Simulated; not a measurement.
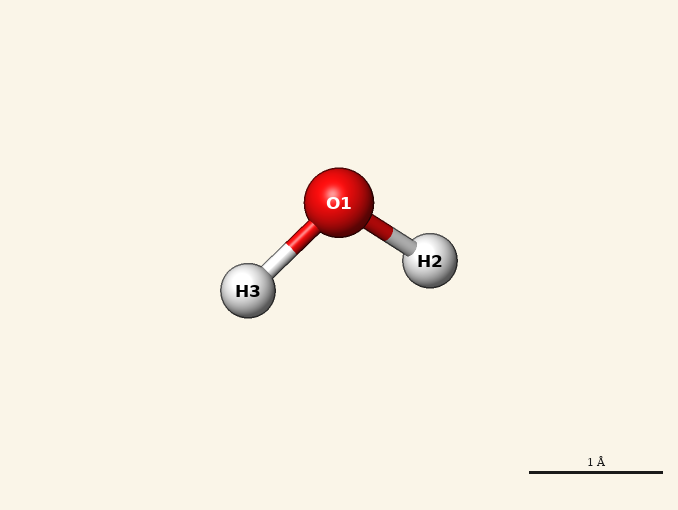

Numbered structure. Computed geometry: PBE0-D4/def2-TZVP optimisation. No frequency run is at hand to confirm it as a minimum.

List the bonds and their lengths.

| bond | length (Å) |
| --- | --- |
| O1–H2 | 0.960 |
| O1–H3 | 0.960 |

The PBE0-D4/def2-TZVP relaxation behind this (3 atoms in its input) took 0.8 s of wall time on 2 threads of Arm Neoverse V2. The host was shared with other jobs. The program was a development build.
